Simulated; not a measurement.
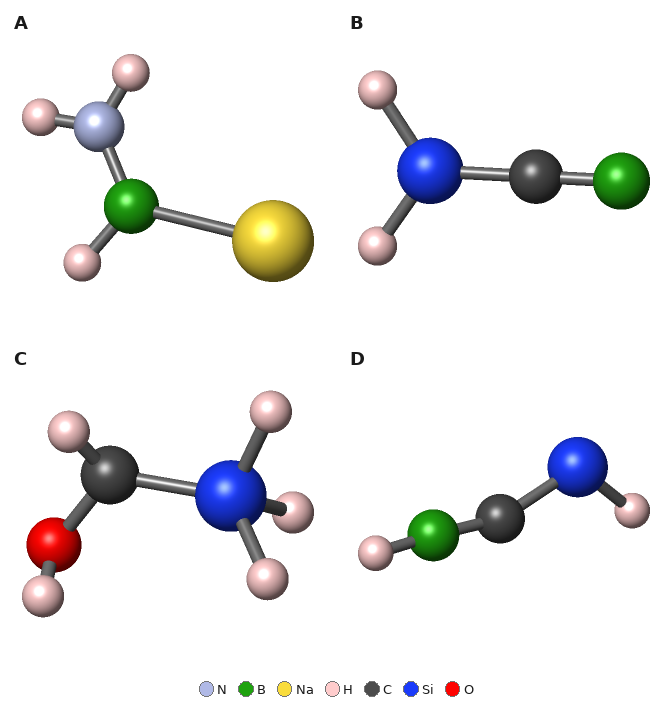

```sh
dft run in.yaml --threads 2 --pin off --events-out ev --progress --plain --max-ram 4352MiB
```

```yaml
crystal:
  periodic: [false, false, false]
  atoms:
    - {symbol: B, position_ang: [-1.494302, -0.621195, 1.804169]}
    - {symbol: C, position_ang: [-0.658682, -0.275881, 0.795824]}
    - {symbol: Si, position_ang: [0.373710, 0.155437, -0.451369]}
    - {symbol: H, position_ang: [0.540041, -0.616772, -1.705293]}
    - {symbol: H, position_ang: [1.239222, 1.358401, -0.443341]}
basis:
  gaussian: {orbitals: def2-TZVPP}
magnetization: {spin_polarized: true, initial_magnetization: 1}
hamiltonian: {xc: pbe0, dispersion: d4}
output: {orbitals: {seedname: orbitals}}
```

Question: Which panel shows the molecule in this file?

Answer: B. The file holds CH2BSi, `[B]=C=[SiH2]`.

Timing: 4 timed runs behind this (inputs of 5 to 8 atoms) took 2.7 to 58 s of wall time each, on 2 threads of various AMD EPYC, Arm Neoverse and Intel Xeon processors. The hosts were shared, and the program was a development build.
